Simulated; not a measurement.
**SnO (tin(ii) oxide) at 6 levels**

We compute a comparison of 6 runs (BLYP/STO-3G, HSE06/STO-3G, PBE0/STO-3G, SVWN5/STO-3G, UB3LYP/STO-3G, RPA@PBE/STO-3G) of SnO (tin(ii) oxide). 

The results are computed with an electronic-structure code.

53 further runs of the same task are left out: 19 that didn't finish, 34 set aside as unsound or not needed.

### 1 The structure to begin with

SnO has 2 atoms, charge 0, and is taken as a singlet. SMILES: `[O]=[Sn]`. The Sn2–O1 distance was set to 3.635 Å, away from the relaxed value.

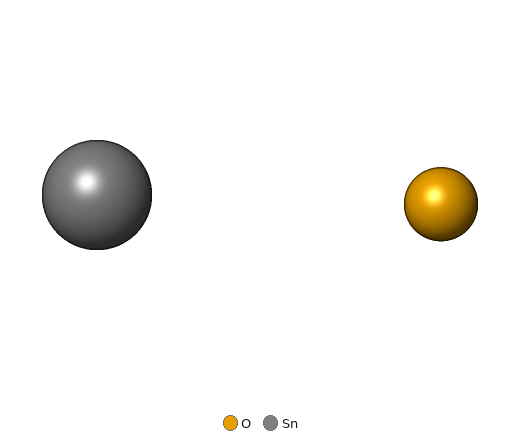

Viewed from a chosen angle; oxygen amber, tin grey.

### 2 A single-point energy at BLYP/STO-3G (run 1)

Input file in.yaml:

```yaml
crystal:
  periodic: [false, false, false]
  atoms:
    - {symbol: O, position_ang: [-0.000000, 0.000000, -1.824840]}
    - {symbol: Sn, position_ang: [0.000000, -0.000000, 1.810660]}
basis:
  gaussian:
    orbitals: STO-3G
hamiltonian:
  xc: {name: BLYP}
accuracy: high
```

Run with:

```console
$ dft run in.yaml --threads 1 --pin off --max-ram 3480MiB --events-out events.jsonl --progress --plain --runs-dir runs
```

Output:

```text
Warning: RAYON_NUM_THREADS=1 ignored (pool sized by the plan → 1); use --threads N
Functional definition: BLYP
  name "BLYP"
  parameter beta = 0.0042
  parameter a = 0.04918
  parameter b = 0.132
  parameter c = 0.2533
  parameter d = 0.349
  exchange = b88_x(beta = beta)
  correlation = lyp_c(a = a, b = b, c = c, d = d)
529 factors; integrals over basis functions are off by at most 1.1e-8 eV
mean field evaluation 1: about -164292.5836 eV, gradient 1.9e1 eV
mean field evaluation 2: about -164135.7600 eV, gradient 1.2e1 eV
mean field evaluation 4: about -164287.9943 eV, gradient 1.9e1 eV
mean field evaluation 8: about -164329.3727 eV, gradient 3.3e-1 eV
mean field evaluation 16: about -164320.7984 eV, gradient 6.0e1 eV
mean field evaluation 32: about -164329.2022 eV, gradient 1.5e-4 eV
mean field evaluation 64: about -164319.6092 eV, gradient 3.4e1 eV
mean field evaluation 96: about -164325.4478 eV, gradient 8.3e0 eV
mean field evaluation 128: about -164328.9814 eV, gradient 5.6e0 eV
mean field evaluation 160: about -164329.3714 eV, gradient 9.7e-9 eV
mean field -164329.37136405 eV, -6038.9930111802 hartree, gradient 9.7e-9 eV, S^2 0.000000; 10 other end points of the search recorded, 0 dependent functions left out
reference -164329.37139983 eV, -6038.9930124951 hartree; 29, 29 occupied and 3, 3 virtual orbitals, 529 factors
Total energy: -164329.37139983 eV, -6038.9930124951 hartree
```

Run time: 4.5 s. Hardware: 1 thread of Arm Neoverse V2, shared host; peak memory 0.09 GiB.

### 3 The energy at HSE06/STO-3G (run 2)

Input file input.yaml:

```yaml
crystal:
  periodic: [false, false, false]
  atoms:
    - {symbol: O, position_ang: [-0.000000, 0.000000, -1.824840]}
    - {symbol: Sn, position_ang: [0.000000, -0.000000, 1.810660]}
basis:
  gaussian:
    orbitals: STO-3G
hamiltonian:
  xc: hse06
accuracy: high
```

Run with:

```console
$ dft run input.yaml --threads 1 --pin off --max-ram 3480MiB --events-out events.jsonl --progress --plain --runs-dir runs
```

Output:

```text
Warning: RAYON_NUM_THREADS=1 ignored (pool sized by the plan → 1); use --threads N
Functional definition: HSE06
  name "HSE06"
  parameter a = 0.25
  parameter omega = 0.11/bohr
  exchange = pbe_x - a*pbe_x_sr(omega) + a*exact_x_sr(omega)
  correlation = pbe_c
529 factors; integrals over basis functions are off by at most 1.1e-8 eV
42 factors; integrals over basis functions are off by at most 5.5e-10 eV
mean field evaluation 1: about -164288.5880 eV, gradient 1.6e1 eV
mean field evaluation 2: about -164132.6253 eV, gradient 1.2e1 eV
mean field evaluation 4: about -164285.2625 eV, gradient 1.7e1 eV
mean field evaluation 8: about -164322.4472 eV, gradient 4.9e-1 eV
mean field evaluation 16: about -164322.6817 eV, gradient 2.5e-4 eV
mean field evaluation 32: about -164322.1940 eV, gradient 1.4e0 eV
mean field evaluation 64: about -164322.5370 eV, gradient 1.5e0 eV
mean field -164322.68173573 eV, -6038.7471718738 hartree, gradient 1.2e-8 eV, S^2 0.000000; 6 other end points of the search recorded, 0 dependent functions left out
reference -164322.68173729 eV, -6038.7471719311 hartree; 29, 29 occupied and 3, 3 virtual orbitals, 529 factors
Total energy: -164322.68173729 eV, -6038.7471719311 hartree
```

It took 2.8 s on 1 thread of Arm Neoverse V2, shared host; peak memory 0.1 GiB.

Run 3 isn't shown in full; the table further down has it.

### 4 A single-point energy at SVWN5/STO-3G (run 4)

Input file job.yaml:

```yaml
basis:
  gaussian: {orbitals: STO-3G}
crystal:
  periodic: [false, false, false]
  atoms:
    - {symbol: O, position_ang: [-0.000000, 0.000000, -1.824840]}
    - {symbol: Sn, position_ang: [0.000000, -0.000000, 1.810660]}
hamiltonian: {xc: {name: SVWN5}}
accuracy: high
```

Run with:

```console
$ dft run job.yaml --threads 1 --pin off --max-ram 3480MiB --events-out events.jsonl --progress --plain --runs-dir runs
```

Output:

```text
Warning: RAYON_NUM_THREADS=1 ignored (pool sized by the plan → 1); use --threads N
Functional definition: SVWN5
  name "SVWN5"
  exchange = slater_x
  correlation = vwn5_c
529 factors; integrals over basis functions are off by at most 1.1e-8 eV
mean field evaluation 1: about -164125.0359 eV, gradient 2.0e1 eV
mean field evaluation 2: about -163970.0598 eV, gradient 1.2e1 eV
mean field evaluation 4: about -164120.2521 eV, gradient 2.0e1 eV
mean field evaluation 8: about -164162.1456 eV, gradient 3.2e-1 eV
mean field evaluation 16: about -164153.8051 eV, gradient 5.9e1 eV
mean field evaluation 32: about -164161.9730 eV, gradient 4.4e-2 eV
mean field evaluation 64: about -164161.7413 eV, gradient 3.0e0 eV
mean field evaluation 96: about -164159.6906 eV, gradient 3.1e1 eV
mean field evaluation 128: about -164161.7553 eV, gradient 5.4e0 eV
mean field evaluation 160: about -164160.5456 eV, gradient 1.4e-2 eV
mean field -164162.14264488 eV, -6032.8474691024 hartree, gradient 2.0e-8 eV, S^2 0.000000; 11 other end points of the search recorded, 0 dependent functions left out
reference -164162.14264647 eV, -6032.8474691610 hartree; 29, 29 occupied and 3, 3 virtual orbitals, 529 factors
Total energy: -164162.14264647 eV, -6032.8474691610 hartree
```

Run time: 3 s. Hardware: 1 thread of Arm Neoverse V2, shared host.

Run 5 isn't shown in full; the table further down has it.

### 5 A single-point energy at RPA@PBE/STO-3G (run 6)

Input file run.yaml:

```yaml
crystal:
  periodic: [false, false, false]
  atoms:
    - {symbol: O, position_ang: [-0.000000, 0.000000, -1.824840]}
    - {symbol: Sn, position_ang: [0.000000, -0.000000, 1.810660]}
basis:
  gaussian: {orbitals: STO-3G}
magnetization: {spin_polarized: false}
hamiltonian: {xc: {name: PBE}}
correlation: {method: rpa, frozen_orbitals: {O: 1, Sn: 18}}
accuracy: high
```

Run with:

```console
$ dft run run.yaml --threads 1 --pin off --max-ram 3480MiB --events-out events.jsonl --progress --plain --runs-dir runs
```

Output:

```text
Warning: RAYON_NUM_THREADS=1 ignored (pool sized by the plan → 1); use --threads N
Functional definition: PBE
  name "PBE"
  parameter kappa = 0.804
  parameter beta = 0.06672455060314922
  exchange = pbe_x(kappa = kappa, mu = beta*pi^2/3)
  correlation = pbe_c(beta = beta)
529 factors; integrals over basis functions are off by at most 1.1e-8 eV
mean field evaluation 1: about -164278.1413 eV, gradient 1.9e1 eV
mean field evaluation 2: about -164278.1396 eV, gradient 1.9e1 eV
mean field evaluation 4: about -164273.3500 eV, gradient 1.9e1 eV
mean field evaluation 8: about -164314.5835 eV, gradient 9.1e0 eV
mean field evaluation 16: about -164305.0938 eV, gradient 3.4e1 eV
mean field evaluation 32: about -164314.7094 eV, gradient 4.8e-1 eV
mean field evaluation 64: about -164311.4640 eV, gradient 1.9e0 eV
mean field evaluation 96: about -164288.1749 eV, gradient 1.0e2 eV
mean field evaluation 128: about -164314.6584 eV, gradient 4.5e0 eV
mean field evaluation 160: about -164314.6317 eV, gradient 8.6e-1 eV
mean field evaluation 192: about -164313.3348 eV, gradient 9.5e-1 eV
mean field -164314.88060352 eV, -6038.4604855531 hartree, gradient 2.5e-8 eV, S^2 0.000000; 12 other end points of the search recorded, 0 dependent functions left out; unrestricted orbitals would lower it
unrestricted determinant -164275.45259583 eV, -6037.0115329955 hartree, S^2 2.0000
19 core orbitals not correlated: weight in the atoms' cores, before any rotation towards them, 1.000 or more for the frozen orbitals, at most 0.000 for the correlated occupied ones
reference -164260.54856235 eV, -6036.4638198676 hartree; 10, 10 occupied and 3, 3 virtual orbitals, 529 factors
Total energy: -164277.15328921 eV, -6037.0740323245 hartree
```

Wall time 6.3 s (1 thread of Arm Neoverse V2, shared host); peak memory 0.12 GiB.

### 6 All runs side by side

```
run           level  frozen core orbitals   energy (Eh)  wall time
  1     BLYP/STO-3G                     –  -6038.993012      4.5 s
  2    HSE06/STO-3G                     –  -6038.747172      2.8 s
  3     PBE0/STO-3G                     –  -6038.727850      2.2 s
  4    SVWN5/STO-3G                     –  -6032.847469        3 s
  5   UB3LYP/STO-3G                     –  -6039.218344       15 s
  6  RPA@PBE/STO-3G                    19  -6037.074032      6.3 s
```

### 7 Summary of results

```
                               quantity           value
                    run 6: total energy  -6037.07403 Eh
run 6: RPA correlation energy (valence)      -610.2 mEh
```

In words: Totals of different functionals can't be ranked against each other. In run 6 the log says that unrestricted orbitals would lower the reference, so the values rest on an unstable closed-shell determinant (other closed-shell runs at this shape may share the fault). In runs 1, 2, 3, 4, 5, 6 the basis is minimal, so the values are rough. In runs 1, 2, 3, 4, 6 a closed-shell determinant meets a far-stretched bond, which it describes badly. In runs 1, 2, 3, 4, 5, 6 relativity is left out where basis or elements ask for it. Spin contamination of the reference: run 5 ⟨S²⟩ = 1.92. Where it is this large, the reference is a mixture of spin states, and values that rest on it are in doubt. All runs together took 34 s, the longest 15 s.
